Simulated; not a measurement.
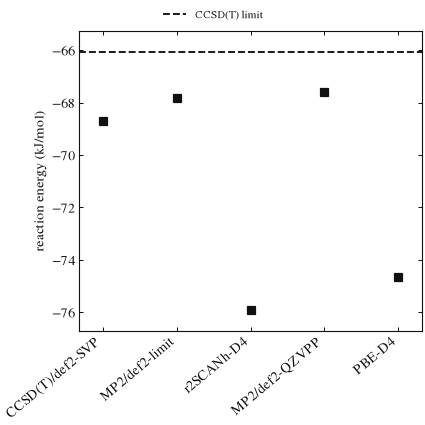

Electronic reaction energy of CH₇Al₂N ([CH3][AlH][NH][AlH2]) + CH₄OS (OCS) → C₂H₇AlOS ([CH3][AlH][O]CS) + AlNH₄ ([NH2][AlH2]) (SMILES in brackets) at several levels (functionals in def2-TZVPP unless a basis is named), isolated molecules at PBE0-D4 triple-zeta geometries, minima by their frequencies, no zero-point or thermal terms. The line is frozen-core CCSD(T) at the basis limit (MP2 extrapolated from triple and quadruple zeta, plus CCSD(T) less MP2 in a smaller set). The distance of CCSD(T)/def2-SVP and MP2/def2-QZVPP to the limit includes basis error.

Which level comes closest to the line (CCSD(T) limit), and which misses most?

Answer. Closest MP2/def2-QZVPP (−67.6 kJ/mol), against −66.1 kJ/mol; farthest r2SCANh-D4 (−75.9 kJ/mol).

Give the values.

Answer.
```csv
level,kJ/mol,less CCSD(T) limit
CCSD(T)/def2-SVP,−68.7,−2.7
MP2/def2-limit,−67.8,−1.8
r2SCANh-D4,−75.9,−9.9
MP2/def2-QZVPP,−67.6,−1.5
PBE-D4,−74.7,−8.6
CCSD(T) limit,−66.1,0.0
```

Known limits of this run: one conformer of each flexible molecule.
